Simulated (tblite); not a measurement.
## C3H11ClP2Si: geometry relaxation (part 1 of 2)

- system: C3H11ClP2Si
- method: GFN2-xTB geometry optimisation, gas phase (tblite 0.8.0)

It belongs to a series of runs on one base structure; here: H on C replaced by C2H5.

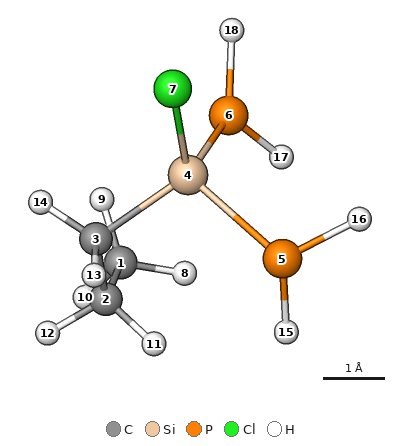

Figure 1. The structure as given in the input (ball-and-stick view, seen at a tilt; atoms are numbered from 1 in the order of the input). Bond lengths as drawn: Cl–Si 2.09 Å, C–C 1.49 to 1.51 Å, C–H 1.10 to 1.12 Å, C–Si 1.87 Å, H–P 1.42 to 1.44 Å and P–Si 2.14 to 2.23 Å.

### Input
```
{"job": {"kind": "relax", "xc": "GFN2-xTB", "basis": "xTB"}, "charge": 0, "multiplicity": 1}
C      1.672400     0.606400     0.692200
C      1.473700    -0.658500    -0.101100
C      0.578100    -0.499400    -1.285700
Si    -1.124600     0.071400    -0.760000
P     -1.981200    -1.665500     0.348100
P     -1.214000     1.842200     0.442900
Cl    -2.362300     0.337300    -2.429100
H      1.109600     0.498100     1.638500
H      1.434800     1.515900     0.125700
H      2.745000     0.661200     0.981400
H      1.116600    -1.494300     0.555600
H      2.481400    -0.956300    -0.498000
H      0.422700    -1.541500    -1.676100
H      1.009600     0.149600    -2.074700
H     -1.086700    -2.202400     1.319900
H     -3.271700    -1.344600     0.905200
H     -1.089100     1.724200     1.858600
H     -1.922900     2.962600    -0.055100
```

The first line tells a small driver script what to run in tblite; the rest is the geometry in Å.

Launch command:
```bash
OMP_NUM_THREADS=1 python <driver script> task.json out
```

### What the program printed
```
step      E/eV     max force
  0    -633.88728    2.425
  1    -634.24497    1.789
  2    -634.71713    2.317
  3    -635.17830    2.955
  4    -635.51928    2.021
  5    -635.68603    1.152
  6    -635.77675    0.621
  7    -635.83282    0.567
  8    -635.86688    0.536
  9    -635.90536    0.586
 10    -635.93810    0.395
 11    -635.96280    0.414
 12    -635.98181    0.492
 13    -636.00388    0.472
 14    -636.02426    0.334
 15    -636.04058    0.303
 16    -636.05485    0.293
 17    -636.06753    0.322
 18    -636.07769    0.282
 19    -636.08685    0.206
 20    -636.09502    0.253
 21    -636.10198    0.279
 22    -636.10954    0.238
 23    -636.11843    0.223
 24    -636.12591    0.178
 25    -636.13117    0.202
 26    -636.13580    0.229
 27    -636.14080    0.210
 28    -636.14611    0.158
 29    -636.15056    0.139
 30    -636.15372    0.149
 31    -636.15646    0.159
 32    -636.15962    0.140
 33    -636.16310    0.129
 34    -636.16635    0.143
 35    -636.16908    0.159
 36    -636.17154    0.179
 37    -636.17407    0.128
 38    -636.17705    0.132
 39    -636.17910    0.120
 40    -636.18108    0.129
 41    -636.18309    0.115
 42    -636.18466    0.085
 43    -636.18584    0.079
 44    -636.18682    0.081
 45    -636.18776    0.074
 46    -636.18874    0.068
 47    -636.18975    0.069
 48    -636.19093    0.080
 49    -636.19229    0.080
 50    -636.19377    0.099
 51    -636.19501    0.075
 52    -636.19610    0.076
 53    -636.19687    0.070
 54    -636.19764    0.067
 55    -636.19837    0.056
 56    -636.19902    0.052
 57    -636.19956    0.046
 58    -636.20009    0.043
 59    -636.20067    0.055
 60    -636.20123    0.061
 61    -636.20166    0.051
 62    -636.20207    0.049
 63    -636.20266    0.066
 64    -636.20357    0.092
 65    -636.20473    0.097
 66    -636.20566    0.072
 67    -636.20616    0.041
 68    -636.20655    0.042
 69    -636.20699    0.064
 70    -636.20760    0.081
 71    -636.20861    0.074
 72    -636.20972    0.065
 73    -636.21094    0.085
 74    -636.21261    0.091
 75    -636.21451    0.118
 76    -636.21630    0.101
 77    -636.21679    0.143
 78    -636.21770    0.095
 79    -636.21869    0.058
 80    -636.21924    0.041
 81    -636.22011    0.032
 82    -636.22033    0.030
 83    -636.22052    0.029
 84    -636.22064    0.038
 85    -636.22082    0.038
 86    -636.22102    0.033
 87    -636.22120    0.022
 88    -636.22132    0.022
 89    -636.22141    0.022
 90    -636.22152    0.024
 91    -636.22167    0.027
 92    -636.22183    0.025
 93    -636.22196    0.026
 94    -636.22206    0.029
 95    -636.22218    0.029
 96    -636.22235    0.026
 97    -636.22256    0.030
 98    -636.22272    0.021
 99    -636.22281    0.021
100    -636.22288    0.022
101    -636.22298    0.024
102    -636.22311    0.033
103    -636.22324    0.031
104    -636.22335    0.021
105    -636.22344    0.019
106    -636.22353    0.024
107    -636.22362    0.026
108    -636.22370    0.020
109    -636.22376    0.018
110    -636.22384    0.020
111    -636.22391    0.021
112    -636.22399    0.024
113    -636.22405    0.022
114    -636.22412    0.021
115    -636.22420    0.024
116    -636.22430    0.022
117    -636.22438    0.019
118    -636.22444    0.016
119    -636.22448    0.016
120    -636.22452    0.015
121    -636.22456    0.019
122    -636.22461    0.018
123    -636.22466    0.015
124    -636.22470    0.019
125    -636.22476    0.021
126    -636.22483    0.022
127    -636.22493    0.025
128    -636.22506    0.028
129    -636.22523    0.040
130    -636.22542    0.038
131    -636.22559    0.026
132    -636.22570    0.024
133    -636.22578    0.020
134    -636.22585    0.024
135    -636.22593    0.027
136    -636.22603    0.025
137    -636.22618    0.022
138    -636.22623    0.025
139    -636.22632    0.024
140    -636.22637    0.019
141    -636.22640    0.012
142    -636.22643    0.014
143    -636.22646    0.014
144    -636.22649    0.010
```

### Trajectory as extended XYZ (Å, eV, eV/Å), 12 of the 145 frames kept, from step=0 to step=144
```
18
Properties=species:S:1:pos:R:3:forces:R:3 step=0 energy=-633.88728
C     1.6724    0.6064    0.6922    0.9430   0.0580   1.0970
C     1.4737   -0.6585   -0.1011    1.5060  -0.9120  -0.1330
C     0.5781   -0.4994   -1.2857   -0.4080  -0.8610  -1.0380
Si   -1.1246    0.0714   -0.7600   -1.5360  -0.4240  -0.0690
P    -1.9812   -1.6655    0.3481   -0.7020  -1.6550  -0.6090
P    -1.2140    1.8422    0.4429    0.6380   2.2600   0.6060
Cl   -2.3623    0.3373   -2.4291    0.4750  -0.0600   0.5830
H     1.1096    0.4981    1.6385    0.0890   0.6650  -0.5450
H     1.4348    1.5159    0.1257   -0.0360  -0.4440   0.4060
H     2.7450    0.6612    0.9814   -0.6170   0.1700  -0.0340
H     1.1166   -1.4943    0.5556    0.2360   0.6540  -0.5340
H     2.4814   -0.9563   -0.4980   -0.6870  -0.1170   0.3110
H     0.4227   -1.5415   -1.6761    0.2090   0.8890  -0.2190
H     1.0096    0.1496   -2.0747   -0.1040  -0.4870   0.4740
H    -1.0867   -2.2024    1.3199   -0.8690   1.0280  -0.0920
H    -3.2717   -1.3446    0.9052    1.4810   0.0700   0.2120
H    -1.0891    1.7242    1.8586   -0.7100   0.1640  -1.2510
H    -1.9229    2.9626   -0.0551    0.0910  -0.9980   0.8330
18
Properties=species:S:1:pos:R:3:forces:R:3 step=13 energy=-636.00388
C     1.7567    0.5576    0.7160    0.1170   0.0380   0.0600
C     1.5375   -0.7071   -0.1053    0.0830  -0.0680  -0.0150
C     0.5276   -0.5212   -1.2334    0.0030   0.0090  -0.0370
Si   -1.1937    0.0812   -0.6473    0.1480  -0.0460   0.3040
P    -2.0675   -1.8406    0.2026   -0.0200  -0.0620  -0.0820
P    -0.9148    2.1328    0.3510    0.0270  -0.0850  -0.1410
Cl   -2.3110    0.3628   -2.3176   -0.1890   0.1190  -0.2770
H     1.1157    0.5741    1.5956   -0.0820   0.0640  -0.0500
H     1.5564    1.4417    0.1177    0.0300   0.0330  -0.0480
H     2.7810    0.6433    1.0621    0.1370  -0.1460   0.0770
H     1.1941   -1.5111    0.5499    0.0000  -0.0410  -0.0110
H     2.4883   -1.0312   -0.5323    0.0200  -0.0110  -0.0700
H     0.4070   -1.4815   -1.7467   -0.0340   0.1270   0.0060
H     0.9113    0.1889   -1.9688    0.0990  -0.0290   0.0440
H    -1.2125   -1.9579    1.2804    0.0330   0.0940   0.0810
H    -3.0847   -1.3093    0.9679   -0.0530   0.1130   0.0810
H    -1.3437    1.7277    1.5898    0.0660  -0.1510   0.3450
H    -2.1564    2.6561    0.1069   -0.3860   0.0430  -0.2680
18
Properties=species:S:1:pos:R:3:forces:R:3 step=26 energy=-636.13580
C     1.8527    0.5142    0.7135    0.0130  -0.0010   0.0070
C     1.5801   -0.7333   -0.1211    0.0170   0.0010  -0.0010
C     0.5474   -0.4842   -1.2191    0.0230  -0.0250   0.0150
Si   -1.1966    0.0663   -0.6431    0.0420   0.0100  -0.1350
P    -2.1042   -1.8009    0.2617   -0.0200  -0.0300   0.1690
P    -1.1257    2.1155    0.3075   -0.0390   0.1920   0.1180
Cl   -2.3087    0.4561   -2.3395    0.0670  -0.0940   0.0050
H     1.1081    0.6324    1.4992   -0.0520   0.0420  -0.0620
H     1.8355    1.3999    0.0818   -0.0160   0.0160   0.0090
H     2.8292    0.4675    1.1889    0.0120  -0.0860   0.0280
H     1.2616   -1.5521    0.5283   -0.0810   0.0080  -0.0080
H     2.5066   -1.0564   -0.6009    0.0400   0.0120  -0.0140
H     0.4005   -1.4069   -1.7844    0.0940  -0.0020  -0.0500
H     0.9682    0.2537   -1.9044   -0.1160   0.0060  -0.0400
H    -1.2300   -1.8077    1.3377    0.0120  -0.0330  -0.0090
H    -3.0835   -1.1682    1.0131   -0.0300   0.0320  -0.0520
H    -1.3869    1.7243    1.6136    0.0080  -0.0500  -0.0170
H    -2.4630    2.3860    0.0556    0.0250   0.0000   0.0400
18
Properties=species:S:1:pos:R:3:forces:R:3 step=39 energy=-636.17910
C     1.8972    0.4846    0.7052    0.0280  -0.0330  -0.0270
C     1.6025   -0.7298   -0.1635   -0.0230  -0.0570  -0.0090
C     0.5776   -0.4480   -1.2544   -0.0040   0.0180  -0.0310
Si   -1.1687    0.0630   -0.6591   -0.0530   0.0320   0.0730
P    -2.1113   -1.7381    0.3630    0.0050  -0.0310  -0.0160
P    -1.2746    2.1191    0.3258    0.0250  -0.0070  -0.0100
Cl   -2.2215    0.3465   -2.3953   -0.0840  -0.0200  -0.0830
H     1.0573    0.7131    1.3607    0.0070   0.0140  -0.0480
H     2.0963    1.3546    0.0836   -0.0060   0.0100   0.0120
H     2.7729    0.2961    1.3217   -0.0160   0.0310   0.0520
H     1.2385   -1.5485    0.4612   -0.0060  -0.0340   0.0480
H     2.5285   -1.0733   -0.6333   -0.0030   0.0450   0.0030
H     0.4624   -1.3475   -1.8630   -0.0230   0.0050  -0.0040
H     0.9512    0.3294   -1.9210    0.0690   0.0460   0.0120
H    -1.2644   -1.7018    1.4547    0.0730   0.0120   0.0420
H    -3.0786   -1.0104    1.0360   -0.0570   0.0240  -0.0170
H    -1.4266    1.6579    1.6271   -0.0090  -0.0290  -0.0230
H    -2.6476    2.2394    0.1388    0.0790  -0.0260   0.0270
18
Properties=species:S:1:pos:R:3:forces:R:3 step=52 energy=-636.19610
C     1.8897    0.4727    0.7002    0.0310  -0.0020   0.0140
C     1.5938   -0.7378   -0.1724   -0.0320   0.0250  -0.0060
C     0.5841   -0.4186   -1.2690   -0.0280   0.0160  -0.0340
Si   -1.1816    0.0542   -0.6889   -0.0100  -0.0480  -0.0230
P    -2.0816   -1.7211    0.4126    0.0100   0.0030   0.0510
P    -1.2623    2.0862    0.3402    0.0270   0.0050  -0.0170
Cl   -2.2817    0.2422   -2.4192    0.0280   0.0160   0.0690
H     1.0078    0.7785    1.2627    0.0150  -0.0210  -0.0260
H     2.2085    1.3117    0.0871   -0.0050   0.0260  -0.0180
H     2.6838    0.2481    1.4066    0.0260  -0.0130   0.0540
H     1.2248   -1.5581    0.4494   -0.0330  -0.0020  -0.0280
H     2.5195   -1.0761   -0.6470   -0.0050   0.0060   0.0590
H     0.4900   -1.2862   -1.9236   -0.0170  -0.0160  -0.0200
H     0.9766    0.3944   -1.8811    0.0070   0.0210  -0.0190
H    -1.2522   -1.5878    1.5160   -0.0010   0.0090  -0.0130
H    -3.0857   -0.9726    1.0140    0.0030  -0.0380  -0.0260
H    -1.4095    1.5631    1.6177    0.0140  -0.0050   0.0050
H    -2.6327    2.2135    0.1831   -0.0310   0.0210  -0.0230
18
Properties=species:S:1:pos:R:3:forces:R:3 step=65 energy=-636.20473
C     1.8815    0.4679    0.7056    0.0220  -0.0210  -0.0240
C     1.5712   -0.7324   -0.1788   -0.0150  -0.0040  -0.0070
C     0.5865   -0.3929   -1.2966    0.0140  -0.0300   0.0170
Si   -1.1853    0.0292   -0.6960    0.0580   0.0760   0.0190
P    -2.0122   -1.7490    0.4565    0.0310  -0.0390  -0.0510
P    -1.2296    2.0685    0.3241   -0.0050  -0.0250  -0.0110
Cl   -2.3411    0.2372   -2.3777   -0.0030  -0.0290  -0.0120
H     0.9881    0.8068    1.2300    0.0460  -0.0070  -0.0100
H     2.2575    1.2939    0.1048   -0.0190  -0.0130   0.0110
H     2.6380    0.2114    1.4444   -0.0200   0.0020   0.0070
H     1.1591   -1.5420    0.4327    0.0080   0.0170  -0.0350
H     2.5034   -1.0999   -0.6198   -0.0600   0.0270   0.0060
H     0.5112   -1.2501   -1.9689    0.0080   0.0260  -0.0100
H     0.9775    0.4410   -1.8850   -0.0180  -0.0480   0.0450
H    -1.2421   -1.5059    1.5803    0.0200   0.0190   0.0330
H    -3.0889   -1.0461    0.9738   -0.0310   0.0000   0.0030
H    -1.3871    1.5436    1.5994   -0.0110   0.0290   0.0150
H    -2.5963    2.2251    0.1593   -0.0250   0.0220   0.0040
```

Time and hardware: the GFN2-xTB geometry optimisation behind this (18 atoms in its input) took 1.3 s (wall time) on one thread of Arm Neoverse V2, with a peak memory of 0.18 GiB. The host was shared with other jobs, which can slow a run.
